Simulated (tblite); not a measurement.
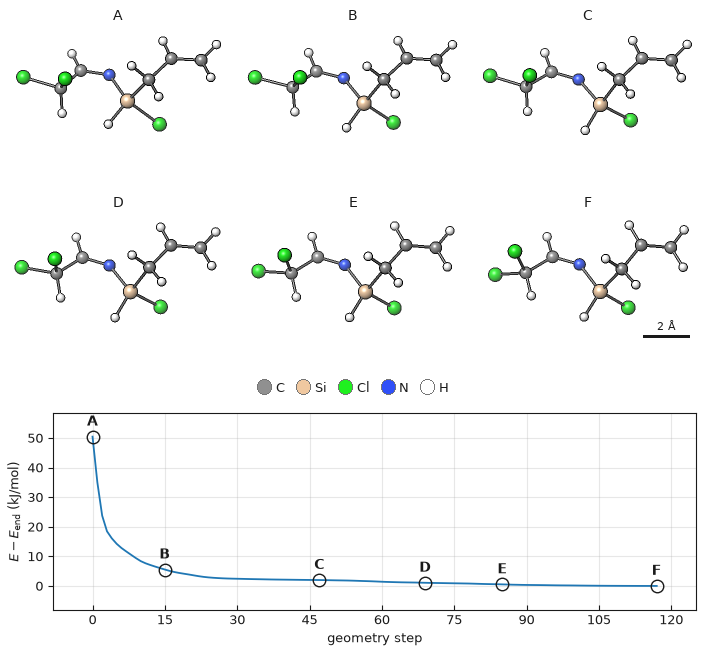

Frames of a relaxation of C$_{5}$H$_{8}$Cl$_{3}$NSi, marked on the history of the run. A ball-and-stick model, seen at a tilt.

All numbers below come from tblite, GFN2-xTB geometry optimisation, gas phase. 

Question: Describe the path.

Answer: The atom that moves furthest after the best rigid fit is a Cl atom (1.16 Å). Largest moves by element: Cl 1.16 Å, H 0.63 Å, N 0.36 Å, C 0.28 Å, Si 0.25 Å. Among the contacts that change: Cl–Si 2.102 → 2.006 Å, C–Si 1.868 → 1.911 Å, C–H 1.128 → 1.090 Å, C–Cl 1.750 → 1.787 Å. Among the angles between lasting bonds that change: Si–N–C 123.1° → 138.3°, C–C–Cl 114.4° → 106.8°, C–C–H 122.3° → 114.9°. Among other motions, groups turn about C–C by about 35°. The energy falls by 50.5 kJ/mol in 117 geometry steps. From step 0 to 15: an H atom moves most (0.21 Å), energy −44.9 kJ/mol. From step 15 to 47: a Cl atom moves most (0.25 Å), energy −3.55 kJ/mol. From step 47 to 69: a Cl atom moves most (0.31 Å), energy −0.92 kJ/mol. From step 69 to 85: a Cl atom moves most (0.30 Å), energy −0.54 kJ/mol. From step 85 to 117: a Cl atom moves most (0.30 Å), energy −0.53 kJ/mol.

```
step  E − E(0), kJ/mol
   0              0.00
   1            -15.44
   2            -26.70
   3            -31.99
   4            -34.37
   5            -36.21
   6            -37.63
   7            -38.81
   8            -39.94
   9            -41.05
  10            -42.07
  16            -45.38
  21            -46.88
  27            -47.88
  33            -48.14
  38            -48.30
  44            -48.42
  49            -48.51
  55            -48.73
  61            -49.10
  66            -49.28
  72            -49.48
  78            -49.64
  83            -49.86
  89            -50.10
  94            -50.19
 100            -50.30
 106            -50.40
 111            -50.43
 117            -50.46
```

The GFN2-xTB geometry optimisation behind this (18 atoms in its input) took 2.9 s of wall time on one thread of Intel Xeon at 2.7 GHz, with a peak memory of 0.18 GiB. The host was shared, so the time is rough.
